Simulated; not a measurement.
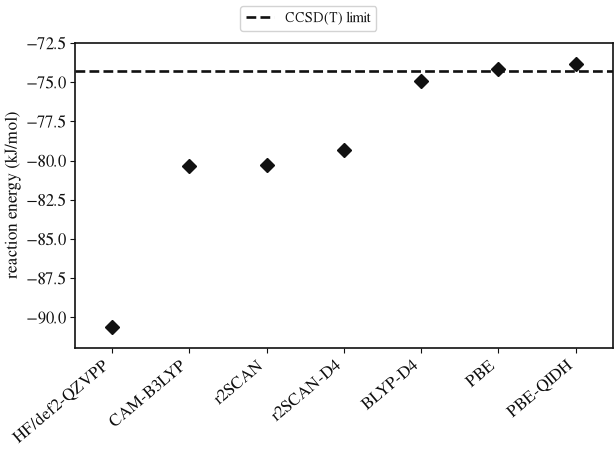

Electronic reaction energy of SiN₂H₄F₂ (N[Si](N)(F)F) + HF (F) → SiNH₂F₃ (N[Si](F)(F)F) + NH₃ (N) (SMILES in brackets) at several levels (functionals in def2-TZVPP unless a basis is named), isolated molecules at PBE0-D4 triple-zeta geometries, minima by their frequencies, no zero-point or thermal terms. The line is frozen-core CCSD(T) at the basis limit (MP2 extrapolated from triple and quadruple zeta, plus CCSD(T) less MP2 in a smaller set). PBE-QIDH holds a correlation term that converges slowly with the basis, so part of the distance to the limit is basis error. No dispersion term is added to CAM-B3LYP, r2SCAN, PBE and PBE-QIDH.

What do zero-point energy and temperature add?

Answer. Zero-point change 2.6 kJ/mol; at 298.15 K and 1 bar the CCSD(T) limit plus thermal terms gives an enthalpy of reaction of −71.7 and a free energy of −78.1 kJ/mol (harmonic PBE0-D4 modes, ideal gas).

Give the values.

Answer.
| level | kJ/mol | less CCSD(T) limit |
| --- | --- | --- |
| HF/def2-QZVPP | −90.6 | −16.3 |
| CAM-B3LYP | −80.4 | −6.0 |
| r2SCAN | −80.3 | −6.0 |
| r2SCAN-D4 | −79.3 | −5.0 |
| BLYP-D4 | −74.9 | −0.6 |
| PBE | −74.2 | 0.1 |
| PBE-QIDH | −73.8 | 0.5 |
| CCSD(T) limit | −74.3 | 0.0 |
